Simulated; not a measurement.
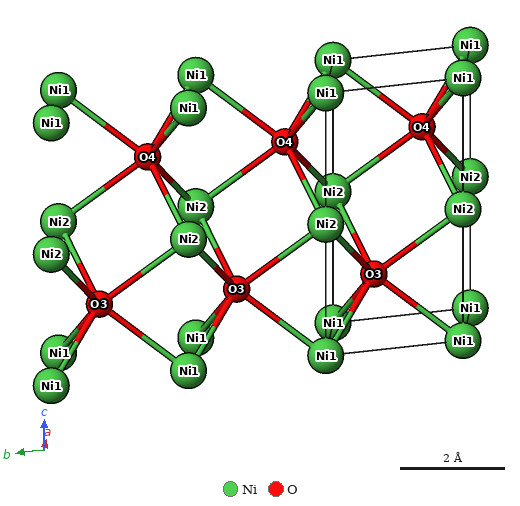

Crystalline NiO (built on the NiAs type) (coarse preliminary run), before the relaxation. The picture is a ball-and-stick view of the cell of the calculation, repeated 1 × 3 × 1 with one cell outlined, seen from a free direction.

Case: volume 10.062 Å^3/atom.

Computed with DFT PBE+U, scalar-relativistic, plane waves, PAW.

The input:
```yaml
crystal:
  lattice:
    - [2.9890228652, 0.0, 0.0]
    - [-1.4945114326, 2.5885697337, 0.0]
    - [0.0, 0.0, 5.2015882539]
  atoms:
    - { symbol: Ni, position: [0.0, 0.0, 0.0], spin: 1.87 }
    - { symbol: Ni, position: [0.0, 0.0, 0.5], spin: 1.87 }
    - { symbol: O, position: [0.3333333333, 0.6666666667, 0.25] }
    - { symbol: O, position: [0.6666666667, 0.3333333333, 0.75] }
basis:
  ecutwfc: 420
  ecutrho_ratio: 4
kpoints:
  mp_grid: { grid: [8, 8, 4] }
hamiltonian:
  xc: pbe
  hubbard:
    sites:
      - { species: Ni, l: d, u_eff: 6.2, starting_ns: start.occupation_matrices }
    ns_hold: { iters: 6 }
scf:
  occupations: { method: gaussian, width: 0.05 }
  lower_state_search: "off"
output:
  forces: true
  stress: true
  eigenvalues: true
  populations: true
magnetization:
  spin_polarized: true
relax:
  f_tol: 0.04
  max_steps: 40
  cell: { stress_tol: 0.4, fix: [volume] }
```

Run as
```bash
dft run input.yaml --threads 2 --pin off --max-ram 2662MiB --backend cpu --events-out ev --progress --plain --runs-dir out
```

> What does the optimiser find from here?

No atom moves by more than 0.005 Å relative to the cell. The drawn cell changes at constant volume: a = b 2.989 → 3.000 Å (+0.4 %), c 5.202 → 5.163 Å (−0.7 %). The space group stays P6_3/mmc (No. 194). The energy falls by 0.9 meV per atom in 1 accepted move (2 points after the start). All forces vanish by symmetry, so only the cell relaxes. Pressure: −4.64 GPa at the start and −4.44 GPa at the end. The SCF was repeated once at an unchanged geometry on a basis and grid sized afresh for the cell, which shifted the energy by less than 0.05 meV per atom at most.

History of the run:

```json
{"step": "0", "E − E(0), meV/atom": "0.00", "pressure, GPa": "-4.64", "note": ""}
{"step": "1", "E − E(0), meV/atom": "-0.84", "pressure, GPa": "-4.45", "note": ""}
{"step": "2", "E − E(0), meV/atom": "-0.85", "pressure, GPa": "-4.44", "note": "same geometry, new basis"}
```

The structure at the end:

```
CELL_PARAMETERS angstrom
3.00020 0.00000 0.00000
-1.50010 2.59825 0.00000
0.00000 0.00000 5.16290
ATOMIC_POSITIONS crystal
Ni 0.00000 0.00000 0.00000
Ni 0.00000 0.00000 0.50000
O 0.33333 0.66667 0.25000
O 0.66667 0.33333 0.75000
```

Run time: the PBE+U fixed-volume relaxation behind this (4 atoms in its input) needed 14 s on 2 threads of Arm Neoverse V1, with a peak memory of 0.39 GiB. The host was shared, and the program was a development build.
